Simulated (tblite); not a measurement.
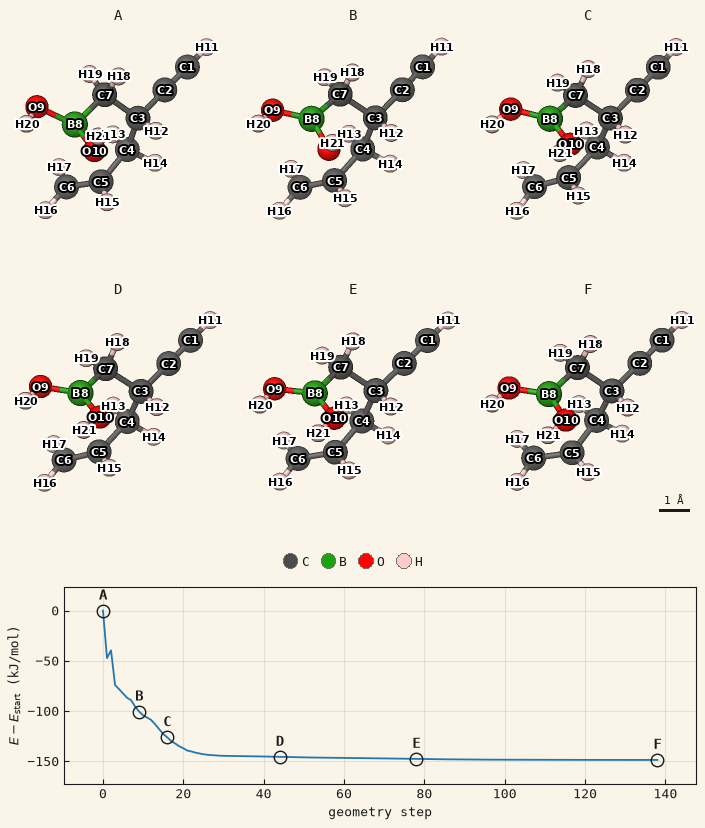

Frames of a relaxation of C7H11BO2, marked on the history of the run. A ball-and-stick model, seen from a free direction.

Method: GFN2-xTB geometry optimisation, gas phase (tblite). 

What happens along the run?

Answer. The largest move after the best rigid fit is that of H21, 1.10 Å. By element the largest moves are H 1.10 Å, C 0.50 Å, O 0.44 Å, B 0.25 Å. Some distances before and after: B8–O10 1.473 → 1.357 Å, B8–O9 1.464 → 1.355 Å, C3–C4 1.491 → 1.542 Å, C4–C5 1.452 → 1.492 Å. Among the angles between lasting bonds that change: B8–O9–H20 106.4° → 117.4°, C4–C5–H15 125.1° → 115.2°, O9–B8–O10 115.8° → 123.3°. Over 138 geometry steps the energy falls by 148.6 kJ/mol. The run took 0.9 s on 1 thread of Arm Neoverse V2, on a shared host. From step 0 to 9: B8 moves most (0.33 Å), energy −100.5 kJ/mol. From step 9 to 16: H21 moves most (0.44 Å), energy −25.6 kJ/mol. From step 16 to 44: H21 moves most (0.28 Å), energy −19.5 kJ/mol. From step 44 to 78: H17 moves most (0.38 Å), energy −2.00 kJ/mol. From step 78 to 138: H17 moves most (0.25 Å), energy −1.04 kJ/mol.

```tsv
step	E − E(0), kJ/mol
0	0.00
1	-47.26
2	-39.53
3	-73.94
4	-78.23
5	-82.57
6	-86.75
7	-89.19
8	-95.52
9	-100.48
10	-104.25
17	-130.00
23	-141.39
30	-144.55
37	-144.98
44	-145.59
50	-146.13
57	-146.47
64	-146.79
71	-147.17
77	-147.55
84	-147.94
91	-148.23
98	-148.38
104	-148.43
111	-148.46
118	-148.56
125	-148.60
131	-148.63
138	-148.64
```
